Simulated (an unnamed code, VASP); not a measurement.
# Ge10HCl (Cl-terminated Ge(111)): VASP beside the unnamed code, part 2 of 2

Aim: how closely do two programs agree when they are given the same cell, functional and k mesh?

VASP 6.6.1 and the unnamed code.

So far: Set-up; the unnamed code: band structure, PBE.

## Step 3: VASP: band structure, PBE

Level of this step: PBE; plane waves and PAW (Ge, H, Cl) (VASP).

The same cell, functional, mesh and smearing now go to VASP, with its own data sets and cutoff.

Lines of VASP's logs that name or quote its potential files are left out.

INCAR reads:

```
SYSTEM = Ge10HCl
PREC = Normal
ENCUT = 320
EDIFF = 1E-06
NELM = 120
ISMEAR = 0
SIGMA = 0.03
LREAL = .FALSE.
ALGO = Fast
GGA = PE
NBANDS = 36
LORBIT = 11
LWAVE = .FALSE.
LCHARG = .TRUE.
KPAR = 4
IDIPOL = 3
LDIPOL = .TRUE.
DIPOL = 0.5 0.5 0.493
LVHAR = .TRUE.
LVACPOTAV = .TRUE.
NEDOS = 1500
```

POSCAR reads:

```
Ge10HCl
1.0
    4.0934265367      0.0000000000      0.0000000000
    2.0467132684      3.5450113693      0.0000000000
    0.0000000000      0.0000000000     33.9146422789
Ge H Cl
10 1 1
Direct
    0.3333333300      0.3333333300      0.2830745395
    0.6666666700      0.6666666700      0.3063304673
    0.6666666700      0.6666666700      0.3799167125
    0.0000000000      0.0000000000      0.4046672559
    0.0000000000      0.0000000000      0.4786689879
    0.3333333300      0.3333333300      0.5035419428
    0.3333333300      0.3333333300      0.5775240526
    0.6666666700      0.6666666700      0.6024193719
    0.6666666700      0.6666666700      0.6763006081
    0.0000000000      0.0000000000      0.6997112726
    0.3333333300      0.3333333300      0.2366615240
    0.0000000000      0.0000000000      0.7642001949
```

KPOINTS reads:

```
Automatic mesh
0
Gamma
9 9 1
0 0 0
```

KPOINTS_OPT reads:

```
Line mode
14
Line-mode
Reciprocal
  0.00000000   0.00000000   0.00000000 GAMMA
  0.00000000  -0.50000000   0.00000000 M

  0.00000000  -0.50000000   0.00000000 M
  0.33333333  -0.33333333   0.00000000 K

  0.33333333  -0.33333333   0.00000000 K
  0.00000000   0.00000000   0.00000000 GAMMA
```

The projector-augmented-wave data sets are Ge, H and Cl (PBE family, release 64).

Launch:

```
$ mpirun -np 4 vasp_std
```

Numbers of over 12 decimals in the logs are rounded to 6 here.

What it wrote:

```text
[banner, memory and clock lines left out]
running    4 mpi-ranks, on    1 nodes
 distrk:  each k-point on    1 cores,    4 groups
 distr:  one band on    1 cores,    1 groups

 POSCAR found type information on POSCAR GeH Cl
 POSCAR found :  3 types and      12 ions
 LDA part: xc-table for (Slater+PW92), standard interpolation
 POSCAR, INCAR and KPOINTS ok, starting setup
 FFT: planning ... GRIDC
 FFT: planning ... GRID_SOFT
 FFT: planning ... GRID
 WAVECAR not read
 entering main loop
       N       E                     dE             d eps       ncg     rms          rms(c)
DAV:   1     0.211042120446E+03    0.21104E+03   -0.12415E+04   864   0.686E+02
DAV:   2    -0.252376351268E+02   -0.23628E+03   -0.22615E+03  1196   0.151E+02
DAV:   3    -0.508228170689E+02   -0.25585E+02   -0.25129E+02  1060   0.533E+01
DAV:   4    -0.516353481386E+02   -0.81253E+00   -0.80771E+00  1176   0.106E+01
DAV:   5    -0.516616260313E+02   -0.26278E-01   -0.26265E-01  1148   0.183E+00    0.847E+00
RMM:   6    -0.511072391943E+02    0.55439E+00   -0.44654E-01   954   0.209E+00    0.525E+00
RMM:   7    -0.509239239334E+02    0.18332E+00   -0.68393E-01   976   0.284E+00    0.803E-01
RMM:   8    -0.509292334204E+02   -0.53095E-02   -0.60316E-02  1057   0.101E+00    0.385E-01
RMM:   9    -0.509159278955E+02    0.13306E-01   -0.16784E-02  1079   0.484E-01    0.187E-01
RMM:  10    -0.509141069619E+02    0.18209E-02   -0.41222E-03  1039   0.230E-01    0.972E-02
RMM:  11    -0.509143875838E+02   -0.28062E-03   -0.17507E-03  1074   0.143E-01    0.429E-02
RMM:  12    -0.509144316420E+02   -0.44058E-04   -0.67079E-04  1095   0.906E-02    0.211E-02
RMM:  13    -0.509145653544E+02   -0.13371E-03   -0.18256E-04  1188   0.446E-02    0.102E-02
RMM:  14    -0.509146806967E+02   -0.11534E-03   -0.72895E-05  1060   0.278E-02    0.808E-03
RMM:  15    -0.509148145525E+02   -0.13386E-03   -0.44326E-05  1062   0.189E-02    0.479E-03
RMM:  16    -0.509148654682E+02   -0.50916E-04   -0.16671E-05   993   0.113E-02    0.280E-03
RMM:  17    -0.509149158683E+02   -0.50400E-04   -0.76542E-06   922   0.762E-03    0.170E-03
RMM:  18    -0.509149264003E+02   -0.10532E-04   -0.24136E-06   827   0.419E-03    0.150E-03
RMM:  19    -0.509149489816E+02   -0.22581E-04   -0.14238E-06   812   0.332E-03    0.695E-04
RMM:  20    -0.509149563445E+02   -0.73629E-05   -0.46534E-07   664   0.203E-03    0.552E-04
RMM:  21    -0.509149629599E+02   -0.66154E-05   -0.39643E-07   683   0.163E-03    0.416E-04
RMM:  22    -0.509149638451E+02   -0.88512E-06   -0.52482E-08   424   0.101E-03
|                                                                             |
|           W    W    AA    RRRRR   N    N  II  N    N   GGGG   !!!           |
|           W    W   A  A   R    R  NN   N  II  NN   N  G    G  !!!           |
|           W    W  A    A  R    R  N N  N  II  N N  N  G       !!!           |
|           W WW W  AAAAAA  RRRRR   N  N N  II  N  N N  G  GGG   !            |
|           WW  WW  A    A  R   R   N   NN  II  N   NN  G    G                |
|           W    W  A    A  R    R  N    N  II  N    N   GGGG   !!!           |
|                                                                             |
|     Did not find any points to average over, which means that no vacuum     |
|     field-free region was found. Please increase the size of  your cell     |
|     in the dimension of the dipole correction to obtain accurate            |
|     workfunction values.                                                    |
|                                                                             |

   1 F= -.50914964E+02 E0= -.50914702E+02  d E =-.524194E-03
 Start KPOINTS_OPT (optional k-point list driver)
k-point batch [1-12\42]
       N       E                     dE             ncg
DAV:   1    -0.226422823597E+03   -0.48419E+04      864
DAV:   2    -0.301725686291E+04   -0.27908E+04     1164
DAV:   3    -0.335208508008E+04   -0.33483E+03     1116
DAV:   4    -0.336390917844E+04   -0.11824E+02     1164
DAV:   5    -0.336433295222E+04   -0.42377E+00     1232
DAV:   6    -0.336434291685E+04   -0.99646E-02     1244
DAV:   7    -0.336434327690E+04   -0.36006E-03     1280
DAV:   8    -0.336434328461E+04   -0.77053E-05     1132
DAV:   9    -0.336434328482E+04   -0.20747E-06      808
[...]
k-point batch [37-42\42]
       N       E                     dE             ncg
DAV:   1     0.498558286675E+04   -0.64789E+03      432
DAV:   2     0.358593535234E+04   -0.13996E+04      600
DAV:   3     0.341592634941E+04   -0.17001E+03      568
DAV:   4     0.340877110723E+04   -0.71552E+01      588
DAV:   5     0.340851046148E+04   -0.26065E+00      656
DAV:   6     0.340850522878E+04   -0.52327E-02      588
DAV:   7     0.340850505343E+04   -0.17535E-03      672
DAV:   8     0.340850504801E+04   -0.54214E-05      592
DAV:   9     0.340850504780E+04   -0.20932E-06      432
```

Parts of OUTCAR (step 3):

```text
ion  position               nearest neighbor table
   1  0.333  0.333  0.283-  11 1.57   2 2.49   2 2.49   2 2.49
   2  0.667  0.667  0.306-   1 2.49   1 2.49   1 2.49   3 2.50
   3  0.667  0.667  0.380-   2 2.50   4 2.51   4 2.51   4 2.51
   4  0.000  0.000  0.405-   3 2.51   3 2.51   3 2.51   5 2.51
   5  0.000  0.000  0.479-   6 2.51   6 2.51   6 2.51   4 2.51
   6  0.333  0.333  0.504-   7 2.51   5 2.51   5 2.51   5 2.51
   7  0.333  0.333  0.578-   6 2.51   8 2.51   8 2.51   8 2.51
   8  0.667  0.667  0.602-   9 2.51   7 2.51   7 2.51   7 2.51
   9  0.667  0.667  0.676-  10 2.49  10 2.49  10 2.49   8 2.51
  10  0.000  0.000  0.700-  12 2.19   9 2.49   9 2.49   9 2.49
  11  0.333  0.333  0.237-   1 1.57
  12  0.000  0.000  0.764-  10 2.19

  LATTYP: Found a hexagonal cell.
 ALAT       =     4.0934265367
 C/A-ratio  =     8.2851474125

 Subroutine GETGRP returns: Found  6 space group operations
 (whereof  6 operations were pure point group operations)

The static configuration has the point symmetry C_3v.

 Found     12 irreducible k-points:

   k-points           NKPTS =     12   k-points in BZ     NKDIM =     12   number of bands    NBANDS=     36

   dimension x,y,z NGX =    18 NGY =   18 NGZ =  150
   dimension x,y,z NGXF=    36 NGYF=   36 NGZF=  300

   ENCUT  =  320.0 eV  23.52 Ry    4.85 a.u.   5.97  5.97 49.47*2*pi/ulx,y,z

   NELECT =      48.0000    total number of electrons

 k-points in reciprocal lattice and weights: Automatic mesh
   0.00000000  0.00000000  0.00000000       0.012
   0.11111111  0.00000000  0.00000000       0.074
   0.22222222  0.00000000  0.00000000       0.074
   0.33333333  0.00000000  0.00000000       0.074
   0.44444444  0.00000000  0.00000000       0.074
   0.22222222  0.11111111  0.00000000       0.074
   0.33333333  0.11111111  0.00000000       0.148
   0.44444444  0.11111111  0.00000000       0.148
  -0.44444444  0.11111111  0.00000000       0.074
   0.44444444  0.22222222  0.00000000       0.074
  -0.44444444  0.22222222  0.00000000       0.148
  -0.33333333  0.33333333  0.00000000       0.025

 dipolmoment           0.000000      0.000000      0.129342 electrons x Angstroem

 average (electrostatic) potential at core
       1 -37.2736       2 -37.3225       3 -37.3422       4 -37.3514       5 -37.3483
       6 -37.3490       7 -37.3571       8 -37.3450       9 -37.2331      10 -37.6001
      11 -37.5842      12 -96.1502

 E-fermi :  -0.6740

 k-point     1 :       0.0000    0.0000    0.0000
  band No.  band energies     occupation
    ...
     21      -0.9516      2.00000
     22      -0.9516      2.00000
     23      -0.6977      1.73589
     24      -0.6776      1.13206
     25      -0.6776      1.13205
     26      -0.5654      0.00000
     27      -0.4242      0.00000
     28      -0.1619      0.00000
     29       0.0124      0.00000
     30       1.7040      0.00000
    ...

 k-point     2 :       0.1111    0.0000    0.0000
  band No.  band energies     occupation
    ...
     20      -1.8992      2.00000
     21      -1.5437      2.00000
     22      -1.3753      2.00000
     23      -1.1537      2.00000
     24      -0.8722      2.00000
     25       0.3699      0.00000
     26       0.4914      0.00000
     27       0.6191      0.00000
     28       0.7976      0.00000
     29       1.0338      0.00000
    ...

 k-point     3 :       0.2222    0.0000    0.0000
  band No.  band energies     occupation
    ...
     20      -2.3908      2.00000
     21      -2.0016      2.00000
     22      -1.7234      2.00000
     23      -1.5860      2.00000
     24      -1.2986      2.00000
     25       0.2787      0.00000
     26       0.7547      0.00000
     27       0.8987      0.00000
     28       1.0088      0.00000
     29       1.1240      0.00000
    ...

  Total        0.0274410      0.0274410     -0.8071116      0.0000000     -0.0000000     -0.0000000
  in kB        0.0893343      0.0893343     -2.6275580      0.0000000     -0.0000000     -0.0000000
  external PRESSURE =      -0.8162965 kB  Pullay stress =       0.0000000 kB

  energy-cutoff  :      320.00
  volume of cell :      492.14
      direct lattice vectors                 reciprocal lattice vectors
     4.093426537  0.000000000  0.000000000     0.244294112 -0.141043271  0.000000000
     2.046713268  3.545011369  0.000000000     0.000000000  0.282086542  0.000000000
     0.000000000  0.000000000 33.914642279     0.000000000  0.000000000  0.029485789

 POSITION                                       TOTAL-FORCE (eV/Angst)
 -----------------------------------------------------------------------------------
      2.04671      1.18167      9.60037        -0.000000      0.000000      0.005232
      4.09343      2.36334     10.38909        -0.000000     -0.000000      0.009814
      4.09343      2.36334     12.88474        -0.000000     -0.000000      0.018998
      0.00000      0.00000     13.72415        -0.000000     -0.000000      0.016773
      0.00000      0.00000     16.23389        -0.000000     -0.000000      0.007803
      2.04671      1.18167     17.07744        -0.000000     -0.000000     -0.015948
      2.04671      1.18167     19.58652         0.000000      0.000000     -0.023041
      4.09343      2.36334     20.43084        -0.000000     -0.000000     -0.018566
      4.09343      2.36334     22.93649        -0.000000     -0.000000      0.001090
      0.00000      0.00000     23.73046         0.000000     -0.000000     -0.006037
      2.04671      1.18167      8.02629        -0.000000     -0.000000      0.014097
      0.00000      0.00000     25.91758        -0.000000     -0.000000     -0.010216
 -----------------------------------------------------------------------------------
    total drift:                                0.000177      0.000102      0.000321

  FREE ENERGIE OF THE ION-ELECTRON SYSTEM (eV)
  ---------------------------------------------------
  free  energy   TOTEN  =       -50.9149638451 eV

  energy  without entropy=      -50.9144396515  energy(sigma->0) =      -50.91470175

 vacuum level on the upper side and lower side of the slab         5.302         3.688

 total charge
# of ion       s       p       d       tot
------------------------------------------
    1        1.113   1.271   0.066   2.449
    2        1.126   1.221   0.053   2.400
    3        1.132   1.201   0.053   2.386
    4        1.136   1.193   0.052   2.381
    5        1.137   1.191   0.052   2.380
    6        1.137   1.190   0.052   2.380
    7        1.138   1.189   0.052   2.379
    8        1.136   1.194   0.052   2.382
    9        1.143   1.214   0.051   2.407
   10        1.125   1.154   0.093   2.372
   11        0.529   0.010   0.000   0.539
   12        1.609   3.482   0.000   5.090
--------------------------------------------------
tot         13.461  15.508   0.576  29.545

[... 3 further parts left out ...]
```

## Step 4: Side by side

Known differences besides the PAW data sets themselves: the data sets hold 148 valence electrons in the unnamed code (default PAW (the set named soft_2) files) and 48 in VASP; the cutoff is 420 eV in the unnamed code and 320 eV in VASP (PREC = Normal); VASP leaves aspherical gradient terms in its spheres out (LASPH is not set), the unnamed code keeps them. Total energies have different zeros and are not compared.

Compared:

```csv
quantity,unnamed code,VASP,difference
"work function, lower of the two faces (eV)",4.39,4.36,+0.03
"work function, higher of the two faces (eV)",6.00,5.98,+0.03
```

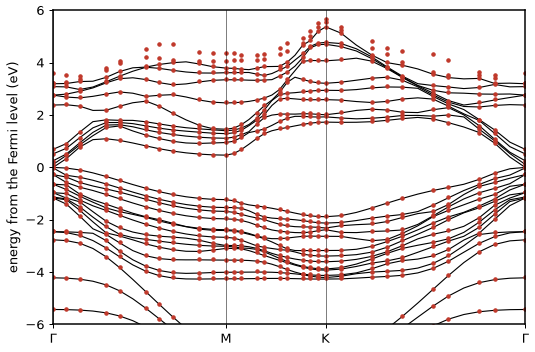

Bands from VASP (lines) and levels from the unnamed code (dots). Dots without a line are higher empty bands that the VASP plot leaves out.

At this near-relaxed geometry the largest component of a force difference is 179 meV/Å. Levels from 3 eV below to 2 eV above the Fermi level differ by 14 meV r.m.s. and 24 meV at most; each VASP level is matched to the nearest of the unnamed code, which flatters the figure a little.

## Step 5: Further runs

The difference is large enough to ask for its cause, so further runs change the set-up of one program at a time, as the table lists.

```csv
run,r.m.s. force difference (meV/Å)
as above,42
norm-conserving potentials (cutoff 1061 eV),43
```

The further unnamed-code run took 3 min on 4 threads of Arm Neoverse V1, shared host.

## Step 6: Results

```
r.m.s. force difference (band structure, PBE) : 42 meV/Å
```

The r.m.s. force difference is 42 meV/Å (band structure, PBE), beyond the 12 meV/Å picked in this series as the mark of a large difference. For band structure, PBE: no further run halves the r.m.s. force difference; only the unnamed code's side was varied. 1 further run on this material is not shown. Differences of this kind measure data sets and numerical settings, not the functional's error against experiment.

[Lines on the potential files, build, host, timing and source positions are cut from VASP's logs without a mark.]

[Logs are printed without paths, hosts, clocks, repeated set-up lines and the standing remarks that a program may print on its own settings, such as how far it seeks lower states.]

[Hosts, paths, dates, database ids (printed as entryN), source tags and the programs' standing remarks are cut or masked in the printed files.]
